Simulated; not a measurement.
CH4F2OSi2 (SMILES O=C[Si](F)(F)[SiH3])

Input file:

```
crystal:
  periodic: [false, false, false]
  atoms:
    - { symbol: O, position_ang: [1.2918, -1.7812, -0.8843] }
    - { symbol: C, position_ang: [0.767, -0.8056, -1.5322] }
    - { symbol: Si, position_ang: [-0.2528, 0.5264, -0.689] }
    - { symbol: F, position_ang: [-1.6146, 0.5959, -1.335] }
    - { symbol: F, position_ang: [0.4823, 1.9431, -0.9557] }
    - { symbol: Si, position_ang: [-0.3555, 0.1063, 1.5769] }
    - { symbol: H, position_ang: [0.9223, -0.686, -2.6146] }
    - { symbol: H, position_ang: [0.98443, 0.06575, 2.18338] }
    - { symbol: H, position_ang: [-1.16334, 1.11225, 2.36953] }
    - { symbol: H, position_ang: [-0.9979, -1.20858, 1.86818] }
basis:
  gaussian: { orbitals: def2-SVP }
hamiltonian:
  xc: pbe
  dispersion: d4
relax:
  f_tol: 0.015
  max_steps: 40
output:
  orbitals: {}
```

Run with:

```sh
dft run input.yaml --threads 2 --pin off --max-ram 3072MiB --backend cpu --events-out ev --progress --plain --runs-dir out
```

The fields are those of the run's last geometry, not of the input's.

Level of theory: RKS PBE-D4/def2-SVP.

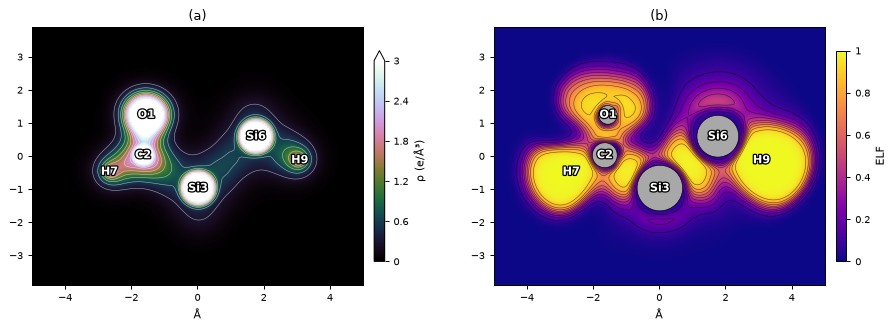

Figure 1. (a) total electron density; (b) electron localisation function on the plane of atoms O1, C2 and H7. Grey discs cover the atomic cores in the ELF map.

**What does the map show?**

The section cuts through O, C, Si and H sites.
C–O (1.22 Å): ρ is about 3.2 e/Å³ halfway; the ELF peaks at about 0.85 between the atoms: a multiple bond.
C–Si (1.94 Å): ρ is about 0.91 e/Å³ halfway; the ELF peaks at about 1 between the atoms, as expected for a shared electron pair.
Si–Si (2.35 Å): ρ at the midpoint is about 0.65 e/Å³; the ELF peaks at about 1 between the atoms: a shared electron pair.
C–H (1.14 Å): ρ is about 1.9 e/Å³ halfway; the ELF climbs to about 1 towards the hydrogen, as it does in any bond to H (an ordinary covalent bond to hydrogen).
Si–H (1.50 Å): the density is about 0.74 e/Å³ at the midpoint; the ELF climbs to about 1 towards the hydrogen.
The ELF also peaks beside O1, away from the bonds: lone-pair regions.

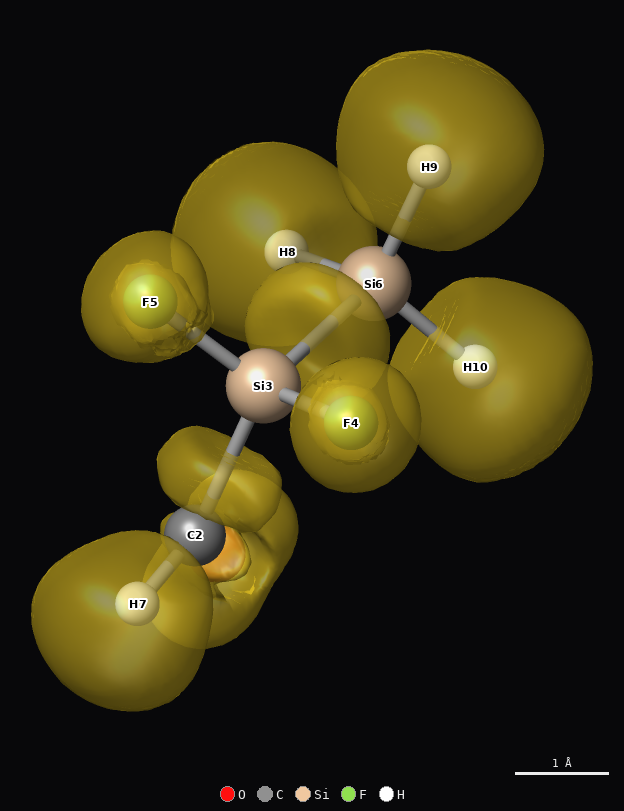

Figure 2. Isosurface of the electron localisation function at 0.8 (yellow), seen at an oblique angle. Only the valence region is drawn (cores and ρ < 0.01 e/Å³ removed).

**Where are the electrons localised?**

At this value the surface marks out one region between bonded C–Si atoms (shared pairs), one region between bonded Si–Si atoms (shared pairs), four regions around hydrogen nuclei, one region on O in which the atom's valence shell and bonds are merged and two regions wrapped around F (its lone pairs, merged into a ring or cap). Profiles from the grid: Si–F (1.64 Å): the ELF peaks at about 0.85 in the valence shell of F, 0.6 Å from its nucleus, and is about 0.40 at the midpoint.

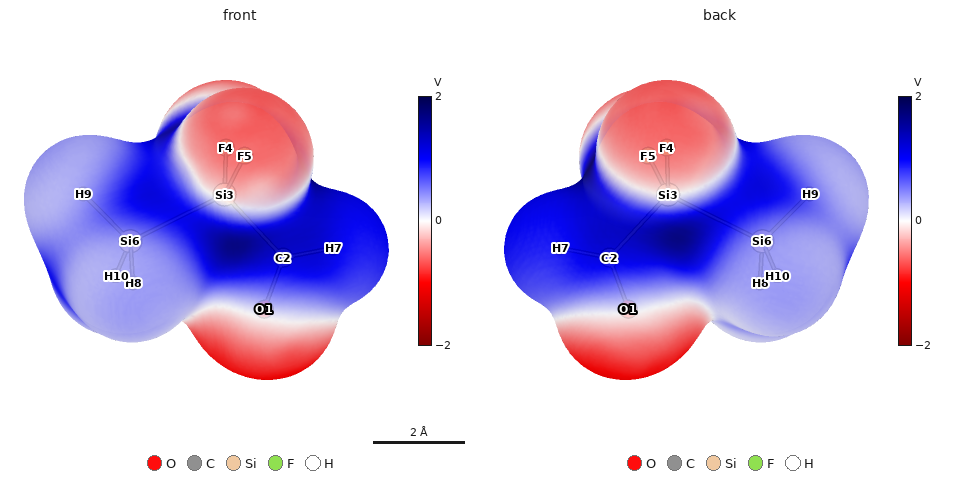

Figure 3. The molecular electrostatic potential painted on the density surface at 0.002 e/bohr³, seen from the front and from behind; red is negative and blue positive.

**Describe the electrostatic potential map.**

The most negative region (about −1.0 V, or −23 kcal/mol for a unit charge) lies over O1, the most positive (about +1.7 V, or +39 kcal/mol for a unit charge) over Si3. O1 is a likely acceptor of a hydrogen bond.

Time and hardware: the PBE-D4/def2-SVP relaxation behind this (10 atoms in its input) took 37 s of wall time on 2 threads of Arm Neoverse N1, with a peak memory of 0.15 GiB. The host was shared with other jobs. The program was a development build.
